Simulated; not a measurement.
# SiC/NbC: a contact from a semiconductor to a metal

Aim: where the metal's Fermi level sits in the semiconductor's gap in SiC/NbC, and what the stack passes. The semiconductor is SiC zinc blende(111), undoped, with its far face capped by hydrogen, and the metal is NbC rock salt(111), in direct contact. After relaxation the nearest pair at the metal is Nb–Si at 3.01 Å, at a slant. The common net has a side of 3.097 Å, which strains the semiconductor by +0.0 % and the metal by -2.7 %, against typed lattice constants near PBE's. The first steps treat the bulk crystals alone.

Main program and level: unnamed code; PBE DFT, plane waves, PAW files, in the first sound run; inputs show where later runs differ.

### 1. Set-up

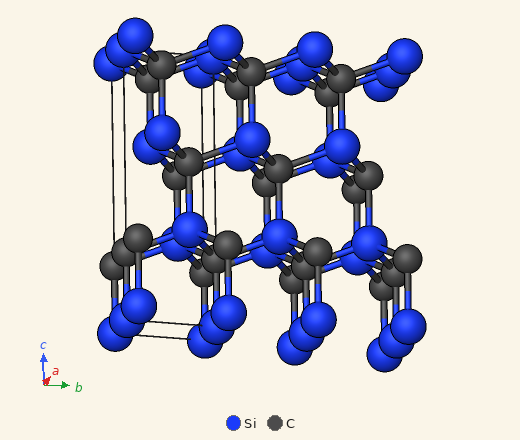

The cell as given, slightly off an axis (silicon blue, carbon dark grey). 2×3×1 cells are drawn. Bonds to atoms that aren't drawn are left out. Some periodic images of atoms are drawn too.

### 2. The strained electrode, electrode SiC zinc blende(111)

The electrode is held to the junction's net and relaxed along the normal; its spacing is used for the ideal lead layers.

input.yaml

```yaml
crystal:
  lattice:
    - [3.097, 0.0, 0.0]
    - [-1.5485, 2.6820806755, 0.0]
    - [0.0, 0.0, 7.5866014998]
  atoms:
    - { symbol: Si, position: [0.0, 0.0, 0.0] }
    - { symbol: C, position: [0.0, 0.0, 0.25] }
    - { symbol: Si, position: [0.3333333333, 0.6666666667, 0.3333333333] }
    - { symbol: C, position: [0.3333333333, 0.6666666667, 0.5833333333] }
    - { symbol: Si, position: [0.6666666667, 0.3333333333, 0.6666666667] }
    - { symbol: C, position: [0.6666666667, 0.3333333333, 0.9166666667] }
kpoints:
  mp_grid: { grid: [12, 12, 4] }
scf:
  occupations: { method: fermi_dirac, width: 0.1 }
  max_iter: 150
hamiltonian:
  xc: pbe
relax:
  f_tol: 0.01
  max_steps: 40
  cell: { fix: [a, b, angles] }
```

Launch:

```sh
$ dft run input.yaml --threads 4 --pin off --max-ram 12288MiB --backend cpu --events-out ev --progress --plain --runs-dir out
```

Numbers of over 12 decimals in the logs are rounded to 6 here.

The log of the run:

```text
Engine: dft, aarch64-unknown-linux-gnu
Pseudopotentials: kind: paw
Pseudopotential: Si, paw, valence charge 4, recommended cutoff 420 eV (normal), Si.paw
Pseudopotential: C, paw, valence charge 4, recommended cutoff 420 eV (normal), C.paw
Functional definition: PBE
  parameter kappa = 0.804
  parameter beta = 0.066725
  exchange = pbe_x(kappa = kappa, mu = beta*pi^2/3)
  correlation = pbe_c(beta = beta)
Crystal: 6 atoms, lattice volume = 63.017 Å³
Basis set: ecut = 420 eV, 1225 PW (Γ), exchange–correlation on 48×48×108 points (8 copies of the dense FFT grid, shifted against one another)
Bands: 18, of which v1, the nominal top of the filled ones, is band 12 counted from 1 (11 counted from 0)
Symmetry: 18 space group operations
Space group: R3m (ITA 160), of the structure as read, at distance tolerance 4.0e-5 Å
k-points: 69 of 576 (time reversal used)
Non-local potential: Si, projectors of the file, l = 0: 2, l = 1: 2, l = 2: 2
Non-local potential: C, projectors of the file, l = 0: 2, l = 1: 2, l = 2: 1
PAW form: soft (Blöchl's): semilocal exchange-correlation on the pseudo side does not see the compensation charge
PAW one-centre angular grid: Si, 110 points (default); XC on 64 Gauss nodes
PAW one-centre angular grid: C, 110 points (default); XC on 64 Gauss nodes
Initial density: superposition of atomic densities (neutral atoms: chi_scale 0, normalization atom), corrected by the library's trained network
Initial wavefunctions: pseudopotential atomic-orbital guess
Functional: x = pbe(κ = 0.804, μ = 0.219515), c = pbe(β = 0.066725)
SCF iter   1: F=—  HF=-2661.480583 eV  |F-HF|=—  |Δ(HF+E_count)|=         —  Δρ=2.38e-3  dr2=3.80e-3  ethr=1.77e-3  ⟨swp⟩=5.7  Hψ=7146  notcnv=0
preconditioner: auto → none  [insulator: Δε(μ)=1.348 eV  Ē_g=11.854 eV  σ=0.100 eV  W_gap=1.00  n_scr=4 (ndim 8)  ℏωp=22.9 eV  f_vac=0.000  D(μ)=0.00/eV (n_scr^D=0)  ε∞_Penn≈4.7]
SCF iter   2: F=—  HF=-2661.480514 eV  |F-HF|=—  |Δ(HF+E_count)|=   6.86e-5  Δρ=5.54e-4  dr2=5.85e-5  ethr=1.58e-5  ⟨swp⟩=2.3  Hψ=2590  notcnv=0
SCF iter   3: F=—  HF=-2661.480679 eV  |F-HF|=—  |Δ(HF+E_count)|=   1.65e-4  Δρ=2.58e-4  dr2=1.20e-5  ethr=2.44e-7  ⟨swp⟩=2.8  Hψ=1980  notcnv=0
iter 4 did not close the SCF: its close was put off for the readings that it lacked (scf_convergence_deferred on its scf_iter line)
SCF iter   4: F=-2661.480725 eV  HF=-2661.480725 eV  |F-HF|=1.88e-7  |Δ(HF+E_count)|=   4.61e-5  Δρ=1.36e-5  dr2=5.17e-8  ethr=5.01e-8  ⟨swp⟩=2.0  Hψ=1946  notcnv=0
iter 5 did not close the SCF: its close was put off for the readings that it lacked (scf_convergence_deferred on its scf_iter line)
SCF iter   5: F=-2661.480725 eV  HF=-2661.480725 eV  |F-HF|=7.41e-10  |Δ(HF+E_count)|=   2.12e-7  Δρ=1.49e-6  dr2=9.24e-10  ethr=2.16e-10  ⟨swp⟩=2.0  Hψ=1968  notcnv=0
SCF iter   6: F=-2661.480725 eV  HF=-2661.480725 eV  |F-HF|=3.09e-11  |Δ(HF+E_count)|=  8.72e-10  Δρ=2.40e-7  dr2=2.16e-11  ethr=3.85e-12  ⟨swp⟩=1.4  Hψ=3467  notcnv=0
SCF 1 converged in 6 iterations: F = -2661.480725 eV  dr2 = 2.16e-11
  greatest PAW one-centre occupation: 0.643 electrons in one spin orbital (limit 2), on the C atom at site 5 (counted from 0), in its partial waves of l = 0
relax step   1: F+E_penalty+E_count = -2661.48072521 eV  Δ(F+E_penalty+E_count) = +0.000e0 eV  max|allowed force component| = 6.019e-4 eV/Å  Δτ_max = 0.0000 Å  P = -0.028 GPa  Ω = 63.017 Å³  fix = [a, b, alpha, beta, gamma]  reactions: a -0.015, b -0.015 GPa  (6 SCF iters, dr2 threshold 1.00e-7 eV, accepted)
Crystal: 6 atoms, lattice volume = 63.013 Å³
Initial density: handed on by an earlier stage of this run
Initial wavefunctions: those handed on with the density
iter 1 solved again at ethr=1.37e-9 eV; its pass at ethr=3.10e-3 eV (dr2=3.29e-7 eV) is discarded
SCF iter   1: F=—  HF=-2661.480711 eV  |F-HF|=—  |Δ(HF+E_count)|=         —  Δρ=2.20e-5  dr2=3.34e-7  ethr=1.37e-9  ⟨swp⟩=2.7  Hψ=6870  notcnv=0
preconditioner: auto → none  [insulator: Δε(μ)=1.373 eV  Ē_g=11.864 eV  σ=0.100 eV  W_gap=1.00  n_scr=4 (ndim 8)  ℏωp=22.9 eV  f_vac=0.000  D(μ)=0.00/eV (n_scr^D=0)  ε∞_Penn≈4.7]
SCF iter   2: F=—  HF=-2661.480735 eV  |F-HF|=—  |Δ(HF+E_count)|=   2.39e-5  Δρ=5.92e-6  dr2=1.72e-8  ethr=1.37e-9  ⟨swp⟩=2.0  Hψ=2070  notcnv=0
iter 3 did not close the SCF: its close was put off for the readings that it lacked (scf_convergence_deferred on its scf_iter line)
SCF iter   3: F=-2661.480735 eV  HF=-2661.480735 eV  |F-HF|=8.64e-11  |Δ(HF+E_count)|=   4.45e-9  Δρ=1.91e-6  dr2=1.30e-9  ethr=7.19e-11  ⟨swp⟩=2.1  Hψ=2054  notcnv=0
iter 4 did not close the SCF: its close was put off for the readings that it lacked (scf_convergence_deferred on its scf_iter line)
SCF iter   4: F=-2661.480735 eV  HF=-2661.480735 eV  |F-HF|=1.64e-11  |Δ(HF+E_count)|=  2.50e-11  Δρ=3.09e-7  dr2=2.37e-11  ethr=5.40e-12  ⟨swp⟩=2.0  Hψ=2072  notcnv=0
iter 5 did not close the SCF: its close was put off for the readings that it lacked (scf_convergence_deferred on its scf_iter line)
SCF iter   5: F=-2661.480735 eV  HF=-2661.480735 eV  |F-HF|=9.09e-13  |Δ(HF+E_count)|=  1.86e-11  Δρ=2.91e-8  dr2=3.26e-13  ethr=1.00e-12  ⟨swp⟩=1.0  Hψ=1242  notcnv=0
iter 6 did not close the SCF: its close was put off for the readings that it lacked (scf_convergence_deferred on its scf_iter line)
SCF iter   6: F=-2661.480735 eV  HF=-2661.480735 eV  |F-HF|=4.55e-13  |Δ(HF+E_count)|=  4.55e-13  Δρ=5.73e-9  dr2=1.10e-14  ethr=1.00e-12  ⟨swp⟩=1.0  Hψ=1242  notcnv=0
SCF iter   7: F=-2661.480735 eV  HF=-2661.480735 eV  |F-HF|=0.00e0  |Δ(HF+E_count)|=  1.36e-12  Δρ=1.24e-9  dr2=7.56e-16  ethr=1.00e-12  ⟨swp⟩=1.0  Hψ=2760  notcnv=0
SCF 2 converged in 7 iterations: F = -2661.480735 eV  dr2 = 7.56e-16
relax step   2: F+E_penalty+E_count = -2661.48073472 eV  Δ(F+E_penalty+E_count) = -9.504e-6 eV  max|allowed force component| = 1.022e-3 eV/Å  Δτ_max = 0.0000 Å  P = -0.011 GPa  Ω = 63.013 Å³  energy of the carried Pulay correction = +8.637e-6 eV  fix = [a, b, alpha, beta, gamma]  reactions: a -0.010, b -0.010 GPa  (7 SCF iters, dr2 threshold 7.10e-9 eV, accepted)
Initial wavefunctions: pseudopotential atomic-orbital guess (no wavefunctions were taken with the density)
iter 1 solved again at ethr=7.88e-8 eV; its pass at ethr=3.10e-3 eV (dr2=1.89e-5 eV) is discarded
SCF iter   1: F=—  HF=-2661.480711 eV  |F-HF|=—  |Δ(HF+E_count)|=         —  Δρ=4.10e-6  dr2=4.73e-9  ethr=7.88e-8  ⟨swp⟩=3.0  Hψ=10492  notcnv=0
eigensolver tolerance schedule: the retry pair's looser diagonalisation over-reported the residual by 3996.91 of it (diagonalisation noise at 0.11 of the residual, at the tolerance the schedule requests for it); recorded, not acted on — ethr = c·dr2/N_el stays at c = 1.0e-1
SCF iter   2: F=—  HF=-2661.480735 eV  |F-HF|=—  |Δ(HF+E_count)|=   2.40e-5  Δρ=2.24e-6  dr2=1.79e-9  ethr=1.97e-11  ⟨swp⟩=3.0  Hψ=2815  notcnv=0
SCF iter   3: F=—  HF=-2661.480735 eV  |F-HF|=—  |Δ(HF+E_count)|=  2.13e-10  Δρ=1.44e-6  dr2=6.54e-10  ethr=7.44e-12  ⟨swp⟩=1.0  Hψ=1242  notcnv=0
SCF iter   4: F=—  HF=-2661.480735 eV  |F-HF|=—  |Δ(HF+E_count)|=  4.27e-11  Δρ=9.20e-7  dr2=2.44e-10  ethr=2.73e-12  ⟨swp⟩=1.0  Hψ=1242  notcnv=0
SCF iter   5: F=—  HF=-2661.480735 eV  |F-HF|=—  |Δ(HF+E_count)|=  1.82e-12  Δρ=7.00e-7  dr2=1.37e-10  ethr=1.02e-12  ⟨swp⟩=1.0  Hψ=1242  notcnv=0
SCF iter   6: F=—  HF=-2661.480735 eV  |F-HF|=—  |Δ(HF+E_count)|=  9.09e-13  Δρ=5.39e-7  dr2=8.16e-11  ethr=1.00e-12  ⟨swp⟩=1.0  Hψ=1242  notcnv=0
iter 7 did not close the SCF: its close was put off for the readings that it lacked (scf_convergence_deferred on its scf_iter line)
SCF iter   7: F=-2661.480735 eV  HF=-2661.480735 eV  |F-HF|=1.82e-12  |Δ(HF+E_count)|=  9.09e-13  Δρ=2.86e-7  dr2=2.31e-11  ethr=1.00e-12  ⟨swp⟩=1.0  Hψ=1242  notcnv=0
iter 8 did not close the SCF: its close was put off for the readings that it lacked (scf_convergence_deferred on its scf_iter line)
SCF iter   8: F=-2661.480735 eV  HF=-2661.480735 eV  |F-HF|=4.55e-13  |Δ(HF+E_count)|=  9.09e-13  Δρ=1.04e-7  dr2=3.04e-12  ethr=1.00e-12  ⟨swp⟩=1.0  Hψ=1242  notcnv=0
iter 9 did not close the SCF: its close was put off for the readings that it lacked (scf_convergence_deferred on its scf_iter line)
SCF iter   9: F=-2661.480735 eV  HF=-2661.480735 eV  |F-HF|=4.55e-13  |Δ(HF+E_count)|=  9.09e-13  Δρ=3.64e-8  dr2=3.63e-13  ethr=1.00e-12  ⟨swp⟩=1.0  Hψ=1242  notcnv=0
iter 10 did not close the SCF: its close was put off for the readings that it lacked (scf_convergence_deferred on its scf_iter line)
SCF iter  10: F=-2661.480735 eV  HF=-2661.480735 eV  |F-HF|=1.36e-12  |Δ(HF+E_count)|=  4.55e-13  Δρ=3.81e-10  dr2=8.67e-17  ethr=1.00e-12  ⟨swp⟩=1.0  Hψ=1242  notcnv=0
SCF iter  11: F=-2661.480735 eV  HF=-2661.480735 eV  |F-HF|=9.09e-13  |Δ(HF+E_count)|=  9.09e-13  Δρ=4.02e-10  dr2=8.26e-17  ethr=1.00e-12  ⟨swp⟩=1.0  Hψ=2766  notcnv=0
SCF 3 converged in 11 iterations: F = -2661.480735 eV  dr2 = 8.26e-17
relax step   3: F+E_penalty+E_count = -2661.48073472 eV  Δ(F+E_penalty+E_count) = +2.274e-12 eV  max|allowed force component| = 1.022e-3 eV/Å  Δτ_max = 0.0000 Å  P = -0.012 GPa  Ω = 63.013 Å³  fix = [a, b, alpha, beta, gamma]  reactions: a -0.011, b -0.011 GPa  stress off target by 1.37e-2 GPa on what of the cell is left free  SCF on the basis re-selected at this cell (its energy is not comparable with the rows above)  (11 SCF iters)
basis re-selected at this cell: Δ(F+E_penalty+E_count) = +2.274e-12 eV, ΔP = -0.000 GPa vs the last step (what re-selecting the basis moved, of the pressure what is left beyond the Pulay correction that the steps carried, after the strain that the cell walked since its last selection, with what the two solves' SCF thresholds leave and, on support functions, any second-order correction that the steps lacked; it is no  [...]
SCF converged after 11 iterations
Free energy (F): -2661.480735 eV
Harris-Foulkes:  -2661.480735 eV  (|F-HF|=9.09e-13)
Internal energy: -2661.480680 eV  (E = F + TS)
E sigma→0 (E₀):  -2661.480708 eV
Entropy (-TS):   -0.000054 eV (-0.009 meV/atom)
Fermi energy:    10.071551 eV
--- Per-component energies (eV) ---
  E_band       = 82.509951
  E_kinetic    = 404.742827
  E_local      = -315.956988  (includes V_loc(G=0)·N_el)
  E_nonlocal   = 154.990211
  E_hartree    = 96.611039
  E_xc         = -315.708293
  E_vxc        = -327.066085  (∫ρ·V_xc dr)
  E_paw        = -1836.062422  (= ΣΔE_a)
  E_vpaw       = -27.422126  (= ΣTr[D̂ρ^β])
  E_aug_tail   = 0.000034  (compensation charges beyond the density's cutoff)
  E_ewald      = -850.097088
  E_smearing   = -0.000054  (= −TS)
  E_closure    = 0.000000  (closes the sum)
  Σ components = -2661.480735   (vs F -2661.480735, Δ=0.00e0)
--- Forces (eV/Å), atoms counted from 1 ---
  atom   1  Si    -0.00000000     0.00000000     0.00102225
  atom   2  C      0.00000000    -0.00000000    -0.00102214
  atom   3  Si    -0.00000000     0.00000000     0.00102225
  atom   4  C      0.00000000    -0.00000000    -0.00102214
  atom   5  Si    -0.00000000     0.00000000     0.00102225
  atom   6  C      0.00000000    -0.00000000    -0.00102214
  max |Σ_I F_I| component: 3.54e-7 eV/Å
--- Stress (GPa, compression-positive) ---
       -0.010601       0.000000      -0.000000
        0.000000      -0.010601      -0.000000
       -0.000000      -0.000000      -0.013740
  P = ⅓ Tr σ = -0.0116 GPa (-0.116 kbar)
--- Relaxed structure (2 steps of the walk, 2 accepted, 1 SCFs on fresh bases) ---
  F+E_penalty+E_count = -2661.48073472 eV   max|allowed force component| = 1.022e-3 eV/Å   (the final SCF, on the basis selected at the relaxed cell)
  cell:  # Å, volume = 63.0125 Å³
    - [3.097000, 0, 0]
    - [-1.548500, 2.682081, 0]
    - [0, 0, 7.586017]
  atoms:
    - { symbol: Si, position: [0, 0, -3.873759538431512e-6] }
    - { symbol: C, position: [0, 0, 0.250004] }
    - { symbol: Si, position: [0.333333, 0.666667, 0.333329] }
    - { symbol: C, position: [0.333333, 0.666667, 0.583337] }
    - { symbol: Si, position: [0.666667, 0.333333, 0.666663] }
    - { symbol: C, position: [0.666667, 0.333333, 0.916671] }
```

Run time: 6.8 s. Hardware: 4 threads of Arm Neoverse V1, shared host; peak memory 0.42 GiB; 26 s of CPU time.

Little changed from the start: no atom moved by 0.005 Å and no cell edge by 0.1 %.

This step gave:

- free energy: -2661.4807 eV
- Fermi energy: 10.07 eV
- pressure: -0.01165 GPa

### 3. Layer spacing of the electrode, electrode NbC rock salt(111)

System of this step: NbC. The structure is trigonal, space group R-3m (No. 166). The conventional cell has a = 3.097 Å, b = 3.097 Å, c = 7.940 Å, α = 90.00°, β = 90.00°, γ = 120.00°. Nearest to Nb lie 6 C at 2.22 Å. Nearest to C lie 6 Nb at 2.22 Å. Farther neighbours are not listed.

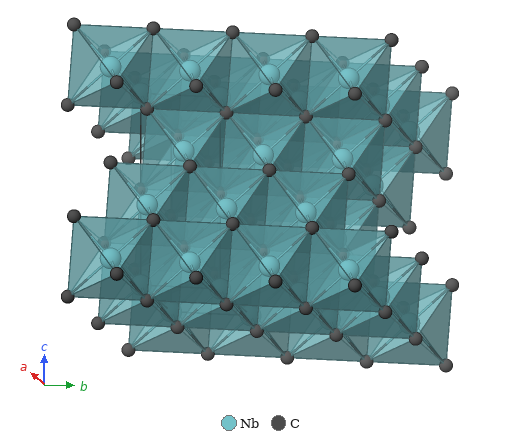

The cell of this step (niobium teal, carbon dark grey). 2×3×1 cells are drawn. Some periodic images of atoms are drawn too.

The electrode is held to the junction's net and relaxed along the normal; its spacing is used for the ideal lead layers.

input.yaml, the sections that differ from step 2:

```yaml
crystal:
  lattice:
    - [3.097, 0.0, 0.0]
    - [-1.5485, 2.6820806755, 0.0]
    - [0.0, 0.0, 7.9399398645]
  atoms:
    - { symbol: Nb, position: [0.0, 0.0, 0.0] }
    - { symbol: C, position: [0.3333333333, 0.6666666667, 0.1666666667] }
    - { symbol: Nb, position: [0.6666666667, 0.3333333333, 0.3333333333] }
    - { symbol: C, position: [0.0, 0.0, 0.5] }
    - { symbol: Nb, position: [0.3333333333, 0.6666666667, 0.6666666667] }
    - { symbol: C, position: [0.6666666667, 0.3333333333, 0.8333333333] }
# kpoints, scf, hamiltonian, relax: as in step 2
```

The log of the run:

```text
[...]
Crystal: 6 atoms, lattice volume = 65.952 Å³
Basis set: ecut = 420 eV, 1263 PW (Γ), exchange–correlation on 48×48×108 points (8 copies of the dense FFT grid, shifted against one another)
Bands: 32, of which v1, the nominal top of the filled ones, is band 26 counted from 1 (25 counted from 0)
Symmetry: 36 space group operations
[...]
k-points: 69 of 576
[...]
SCF iter   1: F=—  HF=-14412.838147 eV  |F-HF|=—  |Δ(HF+E_count)|=         —  Δρ=3.90e-3  dr2=1.23e-2  ethr=1.77e-3  ⟨swp⟩=5.0  Hψ=8850  notcnv=0
[...]
SCF iter   6: F=-14412.834912 eV  HF=-14412.834912 eV  |F-HF|=8.48e-10  |Δ(HF+E_count)|=   1.36e-8  Δρ=1.98e-6  dr2=2.55e-9  ethr=9.54e-11  ⟨swp⟩=1.8  Hψ=6937  notcnv=0
SCF 1 converged in 6 iterations: F = -14412.834912 eV  dr2 = 2.55e-9
[...]
relax step   1: F+E_penalty+E_count = -14412.83491210 eV  Δ(F+E_penalty+E_count) = +0.000e0 eV  max|allowed force component| = 3.385e-26 eV/Å  Δτ_max = 0.0000 Å  P = +8.311 GPa  Ω = 65.952 Å³  fix = [a, b, alpha, beta, gamma]  reactions: a +13.860, b +13.860 GPa  (6 SCF iters, dr2 threshold 1.00e-7 eV, accepted)
Crystal: 6 atoms, lattice volume = 65.355 Å³
[...]
SCF iter   5: F=-14412.836584 eV  HF=-14412.836584 eV  |F-HF|=3.69e-10  |Δ(HF+E_count)|=   9.00e-8  Δρ=4.76e-6  dr2=1.08e-8  ethr=1.18e-9  ⟨swp⟩=4.0  Hψ=6552  notcnv=0
SCF 2 converged in 5 iterations: F = -14412.836584 eV  dr2 = 1.08e-8
relax step   2: F+E_penalty+E_count = -14412.83658407 eV  Δ(F+E_penalty+E_count) = -1.672e-3 eV  max|allowed force component| = 2.220e-26 eV/Å  Δτ_max = 0.0000 Å  P = +11.385 GPa  Ω = 65.355 Å³  energy of the carried Pulay correction = +9.003e-4 eV  fix = [a, b, alpha, beta, gamma]  reactions: a +15.874, b +15.874 GPa  (5 SCF iters, dr2 threshold 6.00e-7 eV, accepted)
Crystal: 6 atoms, lattice volume = 65.632 Å³
[...]
SCF iter   4: F=-14412.838216 eV  HF=-14412.838216 eV  |F-HF|=6.32e-9  |Δ(HF+E_count)|=   5.08e-7  Δρ=1.65e-5  dr2=1.11e-7  ethr=1.18e-9  ⟨swp⟩=2.9  Hψ=9064  notcnv=0
SCF 3 converged in 4 iterations: F = -14412.838216 eV  dr2 = 1.11e-7
relax step   3: F+E_penalty+E_count = -14412.83821589 eV  Δ(F+E_penalty+E_count) = -1.632e-3 eV  max|allowed force component| = 4.776e-26 eV/Å  Δτ_max = 0.0000 Å  P = +9.942 GPa  Ω = 65.632 Å³  energy of the carried Pulay correction = +4.821e-4 eV  fix = [a, b, alpha, beta, gamma]  reactions: a +14.926, b +14.926 GPa  (4 SCF iters, dr2 threshold 6.00e-7 eV, accepted)
[...]
SCF iter   5: F=-14412.837797 eV  HF=-14412.837797 eV  |F-HF|=3.64e-12  |Δ(HF+E_count)|=  9.09e-11  Δρ=8.37e-8  dr2=2.32e-12  ethr=1.00e-12  ⟨swp⟩=4.0  Hψ=6771  notcnv=0
SCF 4 converged in 5 iterations: F = -14412.837797 eV  dr2 = 2.32e-12
relax step   4: F+E_penalty+E_count = -14412.83779694 eV  Δ(F+E_penalty+E_count) = +4.190e-4 eV  max|allowed force component| = 2.151e-26 eV/Å  Δτ_max = 0.0000 Å  P = +9.934 GPa  Ω = 65.632 Å³  fix = [a, b, alpha, beta, gamma]  reactions: a +14.922, b +14.922 GPa  stress off target by 3.98e-2 GPa on what of the cell is left free  SCF on the basis re-selected at this cell (its energy is not comparable with the rows above)  (5 SCF iters)
[...]
SCF converged after 5 iterations
Free energy (F): -14412.837797 eV
[...]
Internal energy: -14412.762221 eV  (E = F + TS)
E sigma→0 (E₀):  -14412.800009 eV
Entropy (-TS):   -0.075576 eV (-12.596 meV/atom)
Fermi energy:    19.227847 eV
[...]
--- Stress (GPa, compression-positive) ---
       14.921561      -0.000000       0.000000
        0.000000      14.921561       0.000000
        0.000000       0.000000      -0.039839
  P = ⅓ Tr σ = 9.9344 GPa (99.344 kbar)
--- Relaxed structure (3 steps of the walk, 3 accepted, 1 SCFs on fresh bases) ---
[...]
cell:  # Å, volume = 65.6319 Å³
    - [3.097000, 0, 0]
    - [-1.548500, 2.682081, 0]
    - [0, 0, 7.901367]
  atoms:
    - { symbol: Nb, position: [0, 0, 0] }
    - { symbol: C, position: [0.333333, 0.666667, 0.166667] }
    - { symbol: Nb, position: [0.666667, 0.333333, 0.333333] }
    - { symbol: C, position: [0, 0, 0.5] }
    - { symbol: Nb, position: [0.333333, 0.666667, 0.666667] }
    - { symbol: C, position: [0.666667, 0.333333, 0.833333] }
```

Run time: 6.8 s. Hardware: 4 threads; peak memory 0.44 GiB.

Step by step:

| step | energy less that of the first step (eV) | largest force component (eV/Å) | pressure (GPa) | volume (Å³) |
| --- | --- | --- | --- | --- |
| 1 | 0.0000 | 0.0000 | 8.31 | 65.95 |
| 2 | -0.0017 | 0.0000 | 11.38 | 65.36 |
| 3 | -0.0033 | 0.0000 | 9.94 | 65.63 |
| 4* | -0.0029 | 0.0000 | 9.93 | 65.63 |

Relaxation steps marked * repeat the geometry before them on a plane-wave basis chosen anew for their cell, so energy and pressure can jump there.

Forces are held to the 36 operations that the run works with; a distortion that breaks them can't arise in this run.

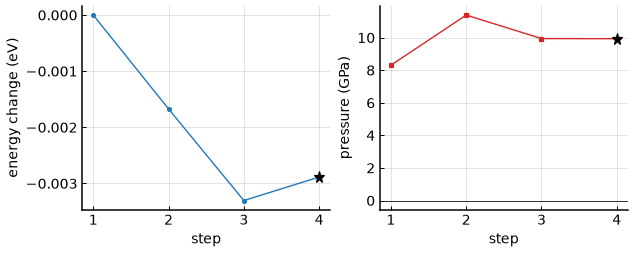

Energy and pressure along the relaxation. Stars mark steps on a basis chosen anew.

| conventional cell, symmetrised | before | after | change |
| --- | --- | --- | --- |
| a (Å) | 3.097 | 3.097 | -0.0 % |
| b (Å) | 3.097 | 3.097 | -0.0 % |
| c (Å) | 7.940 | 7.901 | -0.5 % |
| volume (Å³/atom) | 10.99 | 10.94 | -0.5 % |

The relaxed structure:

```xyz
6
Lattice="3.0970 0.0000 0.0000 -1.5485 2.6821 0.0000 0.0000 0.0000 7.9014" Properties=species:S:1:pos:R:3 pbc="T T T"
Nb    0.0000    0.0000    0.0000
C     0.0000    1.7881    1.3169
Nb    1.5485    0.8940    2.6338
C     0.0000    0.0000    3.9507
Nb    0.0000    1.7881    5.2676
C     1.5485    0.8940    6.5845
```

Numbers from this step:

* free energy: -14412.8378 eV
* Fermi energy: 19.23 eV
* pressure: 9.934 GPa

(Part 1 of 5 ends here.)

[Logs are printed without paths, hosts, clocks, repeated set-up lines and the standing remarks that a program may print on its own settings, such as how far it seeks lower states.]

[Hosts, paths, dates, database ids (printed as entryN), source tags and the programs' standing remarks are cut or masked in the printed files.]
